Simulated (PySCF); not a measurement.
Consider C₂H₆O₃SSi₂ (SMILES O=CC(=O)[SiH2]S[SiH2]O).

The calculation's input:

```
{"job": {"kind": "uv", "xc": "PBE0", "basis": "def2-SVPD", "nstates": 8, "ntriplets": 3}, "charge": 0, "multiplicity": 1}
O      3.560762     0.914904     0.615998
C      2.766413     0.046019     0.379911
C      1.319351     0.048311     0.632954
O      0.713264    -0.526710     1.511498
Si     0.371531     1.021797    -0.773778
S     -0.882202    -0.388369    -1.712137
Si    -2.507793    -0.774100    -0.254086
O     -1.971489    -0.534325     1.230502
H      3.027540    -0.833732    -0.254291
H     -0.321567     2.080554    -0.053205
H      1.325214     1.471121    -1.767744
H     -3.509604     0.241764    -0.517218
H     -2.851140    -2.147866    -0.574403
H     -1.040958    -0.619842     1.513834
```

Launched as:

```sh
OMP_NUM_THREADS=1 python probes_run.py task.json out
```

Geometry: GFN2-xTB.

Level of theory: PBE0/def2-SVPD, SCF density, gas phase in PySCF.

**Predict the electron density and electron localisation function between the atoms.**

C–O (1.21 Å): the density is about 3.3 e/Å³ at the midpoint; the ELF peaks at about 0.85 between the atoms (a multiple bond).
C–C (1.47 Å): the density is about 1.9 e/Å³ at the midpoint; the ELF peaks at about 0.95 between the atoms; a shared electron pair.
C–Si (1.96 Å): the density is about 0.87 e/Å³ at the midpoint; the ELF peaks at about 1 between the atoms; a shared electron pair.
O–H (0.98 Å): ρ is about 3.6 e/Å³ halfway; the ELF climbs to about 1 towards the hydrogen, as it does in any bond to H; a covalent bond by its length.

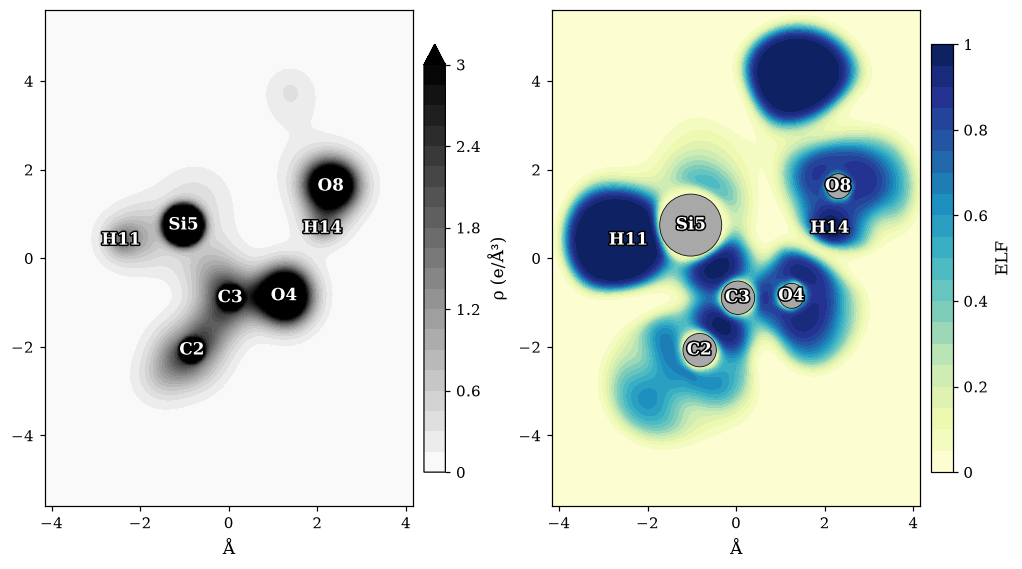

Computed electron density and electron localisation function on the plane of atoms O4, C3 and Si5, in this order. Grey discs cover the atomic cores in the ELF map. 

The TDDFT PBE0/def2-SVPD run behind this (14 atoms in its input) needed 1.7 min of wall time on one thread of Arm Neoverse N1, with a peak memory of 0.93 GiB. The host was shared with other jobs.
